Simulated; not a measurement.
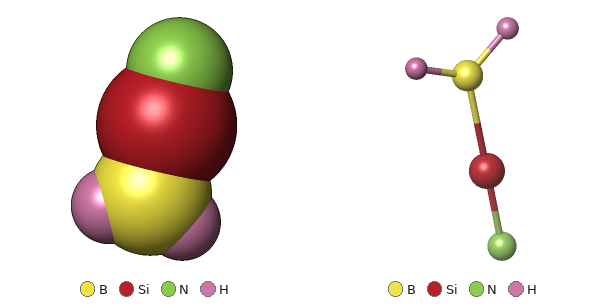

The same structure drawn twice, from different directions.

Computed geometry: PBE0-D4/def2-TZVP optimisation. No frequency run is at hand to confirm it as a minimum.

**Which formula does it have?**

BH2NSi, 5 atoms: 1 boron, 2 hydrogen, 1 nitrogen and 1 silicon.

**Give a SMILES string for it.**

B[Si]#N

**How many bonds of each kind are drawn?**

2 B–H, 1 B–Si, 1 N–Si.

**Name functional groups in it.**

Among them: B–H bond.

The PBE0-D4/def2-TZVP relaxation behind this (5 atoms in its input) took 6.5 s of wall time on 2 threads of Arm Neoverse V2. The host was shared, so the time is rough. The program was a development build.
